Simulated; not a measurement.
## Electronic structure of CH4ClNSi in real space

The calculation's input:

```
crystal:
  periodic: [false, false, false]
  atoms:
    - { symbol: C, position_ang: [-0.2768, 1.3874, -0.056] }
    - { symbol: "N", position_ang: [-0.0591, 0.542, 0.8235] }
    - { symbol: Si, position_ang: [0.3065, -1.041, 0.223] }
    - { symbol: Cl, position_ang: [-1.1869, -1.8474, -0.7457] }
    - { symbol: H, position_ang: [-0.3213, 1.2568, -1.1791] }
    - { symbol: H, position_ang: [-0.21067, 1.18858, 1.62385] }
    - { symbol: H, position_ang: [1.4721, -0.9168, -0.7385] }
    - { symbol: H, position_ang: [0.7414, -1.9085, 1.362] }
basis:
  gaussian: { orbitals: def2-SVP }
hamiltonian:
  xc: hf
relax:
  f_tol: 0.02
  max_steps: 50
output:
  orbitals: {}
```

Launched as:

```sh
dft run input.yaml --threads 1 --pin off --max-ram 2048MiB --backend cpu --events-out ev --progress --plain --runs-dir out
```

The fields are those of the relaxed geometry.

The calculation used RHF/def2-SVP.

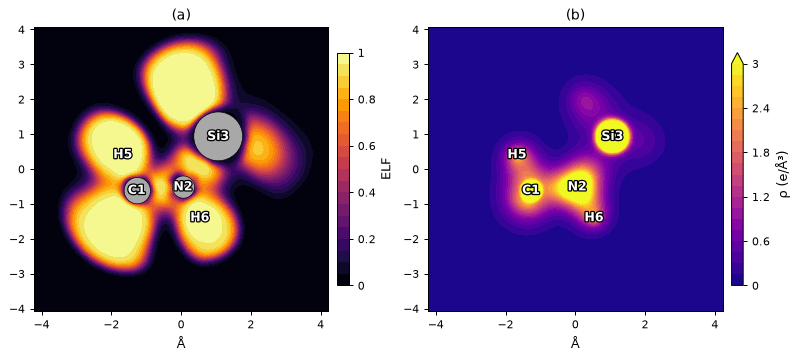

Figure 1. (a) ELF; (b) total electron density on the plane of atoms C1, N2 and H6. Grey discs cover the atomic cores in the ELF map.

Question: What do the fields say about this system?

Answer: The section cuts through C, N, Si and H sites. C–N (1.33 Å): the density is about 2.5 e/Å³ at the midpoint; the ELF peaks at about 0.95 between the atoms: localised, covalent bonding. Si–N (1.76 Å): ρ at the midpoint is about 1.1 e/Å³; the ELF peaks at about 0.95 between the atoms (a polar covalent bond). N–H (1.01 Å): the density is about 2.9 e/Å³ at the midpoint; the ELF climbs to about 1 towards the hydrogen, as it does in any bond to H: an ordinary covalent bond to hydrogen. C–H (1.10 Å): the density is about 2 e/Å³ at the midpoint; the ELF climbs to about 1 towards the hydrogen: a covalent bond by its length. The ELF also peaks beside C1, away from the bonds: lone-pair regions.

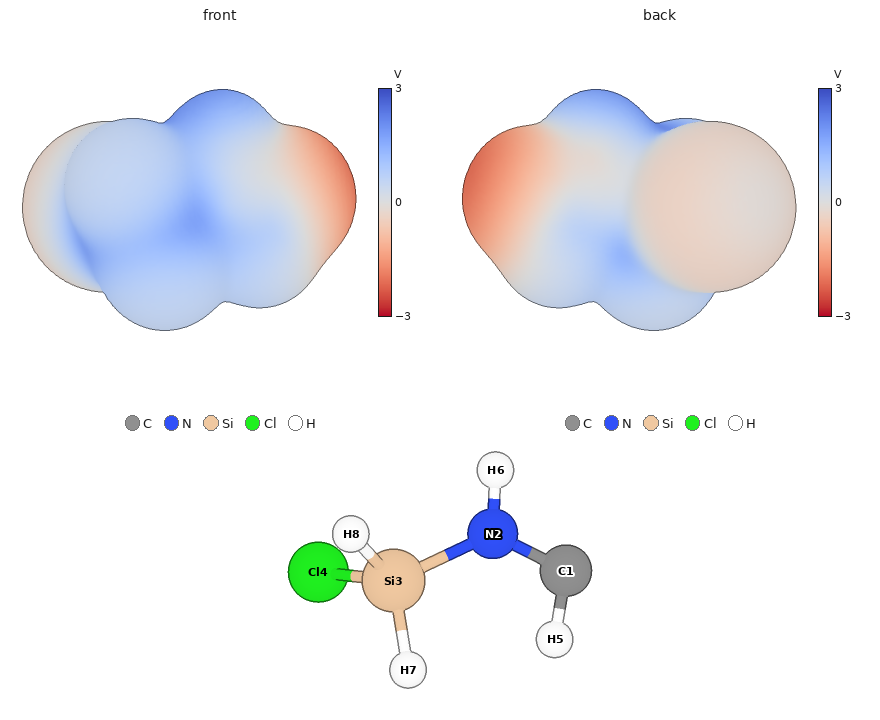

Figure 2. The electrostatic potential painted on the density surface at 0.001 e/bohr³, seen from the front and from behind; red is negative and blue positive. The bare structure is drawn below in the same view.

Question: Where is the surface potential most negative and most positive?

Answer: The most negative region (about −2.0 V) lies over C1, the most positive (about +1.9 V) over Si3 and H6.

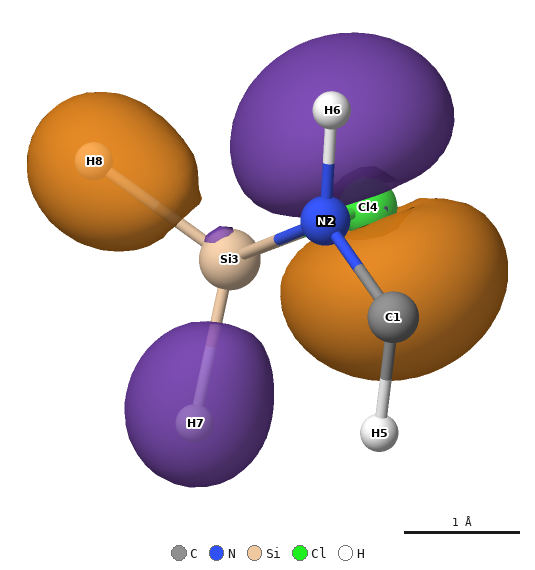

Figure 3. The HOMO−1 at ±0.15 Å⁻³ᐟ² (orange and purple are the two phases), seen at an oblique angle.

Question: What is the character of this orbital?

Answer: Its weight (Hirshfeld) is mainly on Cl4 (about 70 %), Si3 (about 15 %), H8 (about 10 %) and H7 (about 10 %); largely a lone pair of Cl4. Its energy is −12.60 eV.

Run time: the run behind this (8 atoms in its input) took 29 s of wall time on one thread (processor not recorded). The program was a development build.
